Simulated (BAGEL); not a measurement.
# CH2ClNSe (SMILES NC(Cl)=[Se]): levels of theory compared

Aim: a comparison of 3 runs (HF/STO-3G, HF/3-21G, HF/def2-SVP) of CH2ClNSe. 

The calculation is run with BAGEL 1.2.2.

6 further runs of the same task are left out: 6 that didn't finish.

### Step 1. Starting point

CH2ClNSe: 6 atoms, total charge 0, spin state singlet. As SMILES, `NC(Cl)=[Se]`. One bond was lengthened or shortened from a relaxed shape.

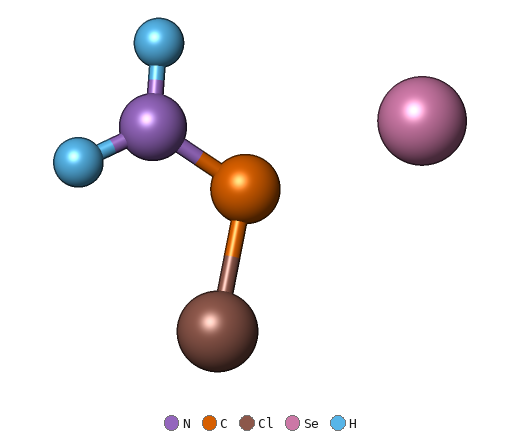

Viewed from a chosen angle; nitrogen purple, carbon orange, chlorine brown, selenium pink, hydrogen blue.

### Step 2. A single-point energy at HF/STO-3G (density fitting with qzvpp-jkfit) (run 1)

Input file input.json:

```json
{ "bagel": [

{
  "title": "molecule",
  "basis": "sto-3g",
  "df_basis": "qzvpp-jkfit",
  "angstrom": "true",
  "geometry": [
    { "atom": "N", "xyz": [      -0.684427,       0.639160,       0.661348 ] },
    { "atom": "C", "xyz": [       0.240473,      -0.257140,       0.325748 ] },
    { "atom": "Cl", "xyz": [       0.930873,      -1.006840,       1.733048 ] },
    { "atom": "Se", "xyz": [       0.883700,      -0.787400,      -1.828700 ] },
    { "atom": "H", "xyz": [      -0.916427,       0.821460,       1.623148 ] },
    { "atom": "H", "xyz": [      -1.154227,       1.138560,      -0.075052 ] }
  ]
},

{ "title": "hf" },

{ "title": "print", "file": "orbitals.molden", "orbitals": "true" }

]}
```

Run with:

```bash
$ BAGEL_NUM_THREADS=1 BAGEL input.json > input.out
```

Standard output:

```text
* using 1 threads per process

  ===============================================================
  ===============================================================

  *** Geometry ***

  { "atom" : "N", "xyz" : [     -1.293380,      1.207837,      1.249767 ] },
  { "atom" : "C", "xyz" : [      0.454428,     -0.485924,      0.615575 ] },
  { "atom" : "Cl", "xyz" : [      1.759095,     -1.902652,      3.274986 ] },
  { "atom" : "Se", "xyz" : [      1.669951,     -1.487970,     -3.455742 ] },
  { "atom" : "H", "xyz" : [     -1.731796,      1.552334,      3.067305 ] },
  { "atom" : "H", "xyz" : [     -2.181173,      2.151567,     -0.141828 ] },

  Number of auxiliary basis functions:      582

  Since a DF basis is specified, we compute 2- and 3-index integrals:
    o Being stored without compression. Storage requirement is 0.007 GB

  Number of basis functions:       39
  Number of electrons      :       66

    * METHOD: MOLECULE                             0.27

  *** RHF ***

  === Nuclear Repulsion ===
   270.0119646497

      * DIIS with orbital gradients will be used.

  === RHF iteration (sto-3g) ===
      0      -2920.00778072          0.02193339           0.05
      1      -2919.68665573          0.03214106           0.05
      2      -2920.28645027          0.00481979           0.05
[... 13 lines of this table left out ...]
     16      -2920.31258899          0.00000000           0.05
    * SCF iteration converged.

    * Permanent dipole moment:
           (    1.396786,    -1.309451,    -1.422105) a.u.

    * METHOD: HF                                   0.93

    * METHOD: PRINT                                0.00

  ===============================================================
```

Wall time 1.4 s (1 thread of Arm Neoverse V1, shared host).

### Step 3. A single-point energy at HF/3-21G (density fitting with qzvpp-jkfit) (run 2)

Input file job.json:

```json
{ "bagel" : [

{
  "title" : "molecule",
  "basis" : "3-21g",
  "df_basis" : "qzvpp-jkfit",
  "angstrom" : "true",
  "geometry" : [
    { "atom" : "N", "xyz" : [      -0.684427,       0.639160,       0.661348 ] },
    { "atom" : "C", "xyz" : [       0.240473,      -0.257140,       0.325748 ] },
    { "atom" : "Cl", "xyz" : [       0.930873,      -1.006840,       1.733048 ] },
    { "atom" : "Se", "xyz" : [       0.883700,      -0.787400,      -1.828700 ] },
    { "atom" : "H", "xyz" : [      -0.916427,       0.821460,       1.623148 ] },
    { "atom" : "H", "xyz" : [      -1.154227,       1.138560,      -0.075052 ] }
  ]
},

{
  "title" : "hf"
},

{
  "title" : "print",
  "file" : "orbitals.molden",
  "orbitals" : "true"
}

]}
```

Run with:

```bash
$ BAGEL_NUM_THREADS=1 BAGEL job.json > job.out
```

Standard output:

```text
* using 1 threads per process

  ===============================================================
  ===============================================================

  *** Geometry ***

  { "atom" : "N", "xyz" : [     -1.293380,      1.207837,      1.249767 ] },
  { "atom" : "C", "xyz" : [      0.454428,     -0.485924,      0.615575 ] },
  { "atom" : "Cl", "xyz" : [      1.759095,     -1.902652,      3.274986 ] },
  { "atom" : "Se", "xyz" : [      1.669951,     -1.487970,     -3.455742 ] },
  { "atom" : "H", "xyz" : [     -1.731796,      1.552334,      3.067305 ] },
  { "atom" : "H", "xyz" : [     -2.181173,      2.151567,     -0.141828 ] },

  Number of auxiliary basis functions:      582

  Since a DF basis is specified, we compute 2- and 3-index integrals:
    o Being stored without compression. Storage requirement is 0.015 GB

  Number of basis functions:       57
  Number of electrons      :       66

    * METHOD: MOLECULE                             0.28

  *** RHF ***

  === Nuclear Repulsion ===
   270.0119646497

      * DIIS with orbital gradients will be used.

  === RHF iteration (3-21g) ===
      0      -2938.52411257          0.01912083           0.07
      1      -2938.59893239          0.01454771           0.07
      2      -2938.66153653          0.00188908           0.07
[... 13 lines of this table left out ...]
     16      -2938.66577479          0.00000001           0.07
    * SCF iteration converged.

    * Permanent dipole moment:
           (    1.381721,    -1.288646,    -1.544082) a.u.

    * METHOD: HF                                   1.36

    * METHOD: PRINT                                0.01

  ===============================================================
```

Wall time 1.8 s (1 thread of Arm Neoverse V1, shared host); peak memory 0.11 GiB.

### Step 4. The energy at HF/def2-SVP (density fitting with qzvpp-jkfit) (run 3)

input.json: that of step 2 with these lines changed.

```diff
@@ -4,5 +4,5 @@
   "title": "molecule",
-  "basis": "sto-3g",
+  "basis": "svp",
   "df_basis": "qzvpp-jkfit",
-  "angstrom": "true",
+  "angstrom": true,
   "geometry": [
@@ -17,5 +17,5 @@
 
-{ "title": "hf" },
+{ "title": "hf", "charge": 0 },
 
-{ "title": "print", "file": "orbitals.molden", "orbitals": "true" }
+{ "title": "print", "file": "orbitals.molden", "orbitals": true }
```

Run with:

```bash
$ BAGEL_NUM_THREADS=1 BAGEL input.json > input.out
```

Standard output:

```text
* using 1 threads per process

  ===============================================================
  ===============================================================

  *** Geometry ***

  { "atom" : "N", "xyz" : [     -1.293380,      1.207837,      1.249767 ] },
  { "atom" : "C", "xyz" : [      0.454428,     -0.485924,      0.615575 ] },
  { "atom" : "Cl", "xyz" : [      1.759095,     -1.902652,      3.274986 ] },
  { "atom" : "Se", "xyz" : [      1.669951,     -1.487970,     -3.455742 ] },
  { "atom" : "H", "xyz" : [     -1.731796,      1.552334,      3.067305 ] },
  { "atom" : "H", "xyz" : [     -2.181173,      2.151567,     -0.141828 ] },

  Number of auxiliary basis functions:      582

  Since a DF basis is specified, we compute 2- and 3-index integrals:
    o Being stored without compression. Storage requirement is 0.036 GB

  Number of basis functions:       88
  Number of electrons      :       66

    * METHOD: MOLECULE                             0.35

  *** RHF ***

  === Nuclear Repulsion ===
   270.0119646497

      * DIIS with orbital gradients will be used.

  === RHF iteration (svp) ===
      0      -2952.08871430          0.01334781           0.12
      1      -2952.17081357          0.01007787           0.12
      2      -2952.23000381          0.00181252           0.12
[... 14 lines of this table left out ...]
     17      -2952.23503916          0.00000001           0.12
    * SCF iteration converged.

    * Permanent dipole moment:
           (    1.270225,    -1.171358,    -1.693109) a.u.

    * METHOD: HF                                   2.40

    * METHOD: PRINT                                0.02

  ===============================================================
```

It took 2.9 s on 1 thread of Arm Neoverse V1, shared host; peak memory 0.16 GiB.

### Step 5. The series

| run | level | energy (Eh) | dipole moment (D) | HOMO energy (eV) | LUMO energy (eV) | wall time |
| --- | --- | --- | --- | --- | --- | --- |
| 1 | HF/STO-3G (density fitting with qzvpp-jkfit) | -2920.312589 | 6.06 | -5.03 | 5.07 | 1.4 s |
| 2 | HF/3-21G (density fitting with qzvpp-jkfit) | -2938.665775 | 6.20 | -7.97 | 2.11 | 1.8 s |
| 3 | HF/def2-SVP (density fitting with qzvpp-jkfit) | -2952.235039 | 6.15 | -8.15 | 2.03 | 2.9 s |

### Step 6. Outcome

```
            quantity           value
 run 3: total energy  -2952.23504 Eh
run 3: dipole moment          6.15 D
  run 3: HOMO energy        -8.15 eV
  run 3: LUMO energy         2.03 eV
run 3: HOMO–LUMO gap        10.17 eV
```

What this shows: The dipole moment (its size) runs from 6.06 D (HF/STO-3G) to 6.20 D (HF/3-21G). The HOMO–LUMO gap runs from 10.08 eV (HF/3-21G) to 10.17 eV (HF/def2-SVP). In run 1 the basis is minimal, so the values are rough. All runs together took 6.1 s, the longest 2.9 s.
